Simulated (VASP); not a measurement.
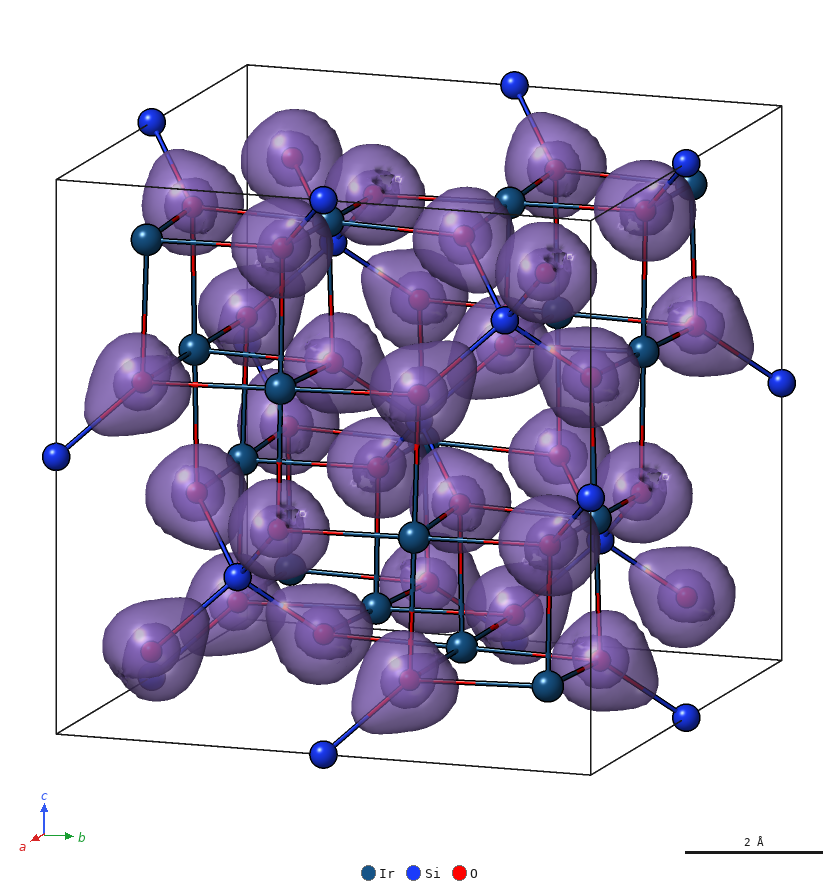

Figure. SiIr$_{2}$O$_{4}$. Isosurface of the ELF at 0.75 (purple), seen slightly off an axis. Core shells and regions of very low density are left out. Sticks mark near contacts.

Space group Fd-3m; a generated structure, not necessarily the stable one; not relaxed (largest force 1.2 eV/Å); computed pressure about 9 GPa in this cell.

Theory: VASP, Kohn-Sham DFT of a periodic cell, LDA, VASP PAW LDA potentials, recommended.

Core electrons are frozen (PAW), and the valence fields are smoothed inside the atomic spheres.

Where are the electrons localised?

Answer. The ELF exceeds this value in 32 regions wrapped around O (the valence shell of each), counted in one cell of 56 atoms. Regions shared between cells count once.

Values along some short contacts:
Si–O (1.71 Å): the ELF peaks at about 0.85 between the atoms, as expected for a shared but strongly polarised pair. Ir–O (2.13 Å): the ELF peaks at about 0.85 in the valence shell of O, 0.6 Å from its nucleus, and is about 0.20 at the midpoint (no localised pair shows between them).

The LDA single point behind this (14 atoms in its input) needed 3.6 min of wall time on one MPI rank of AMD EPYC 7R13 (Zen 3). Command: `mpirun -np 1 vasp_std > vasp.out`. The host was shared with other jobs.
